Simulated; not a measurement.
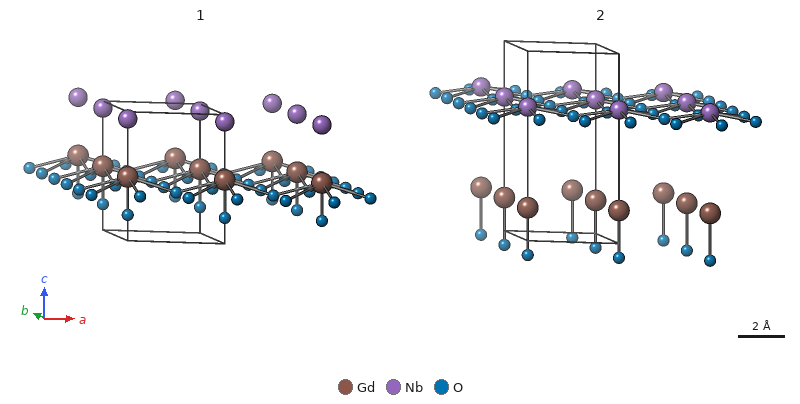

Two geometries of a crystal of GdNbO₄ (a generated structure, set up in P6mm) (coarse preliminary run), drawn at one scale. One is the start of a relaxation, the other its converged end. A ball-and-stick model of the cell of the calculation, repeated 2 × 2 × 1 with one cell outlined, seen slightly off an axis.

Level of theory: DFT PBE, scalar-relativistic, plane waves, PAW. (plane-wave cutoff 420 eV; k-point mesh 6 × 6 × 4; occupations gaussian; smearing width 0.1 eV; collinear spin; cell and atoms relaxed; force threshold 0.04 eV/Å; at most 70 steps)

> Which of the two is the end point?

Structure 2 is the relaxed one. The largest move relative to the cell is that of the Gd atom, 2.67 Å along −c. Largest moves by element: Gd 2.67 Å, O 2.33 Å, Nb 2.01 Å. Cell: a = b 4.408 → 4.141 Å (−6.1 %), c 5.670 → 8.339 Å (+47.1 %). Volume +29.8 %. Some distances before and after: Gd–O 2.289 → 4.581 Å, Gd–Nb 2.555 → 4.422 Å, Nb–O 3.864 → 2.098 Å, Gd–Nb 3.115 → 3.917 Å. New bonds form: Nb–O (3.86 → 2.10 Å). Bonds break: Gd–O (2.29 → 4.58 Å). The space group stays P6mm (No. 183). Over 29 accepted moves (35 points after the start) the energy falls by 13.134 eV per cell of the calculation. Largest force component: 21 eV/Å at the start, 0.016 eV/Å at the end. Pressure: 45.57 GPa at the start and 0.12 GPa at the end. The line search rejected the trial steps at points 11, 19 of the run. At 4 points the geometry stayed and the basis and grid were re-selected for the new cell (energy shift of 0.251 eV per cell of the calculation at most each time). The run may lie on a higher electronic state than the lowest, so the end point isn't shown to be the ground-state structure.

Run time: the PBE cell relaxation behind this (6 atoms in its input) took 12 min (wall time) on one thread of Intel Xeon Platinum 8488C (Sapphire Rapids), with a peak memory of 0.54 GiB. The command was `dft run input.yaml --threads 1 --pin off --max-ram 2560MiB --backend cpu --events-out ev --progress --plain --runs-dir out`. The host was shared with other jobs. The program was a development build.
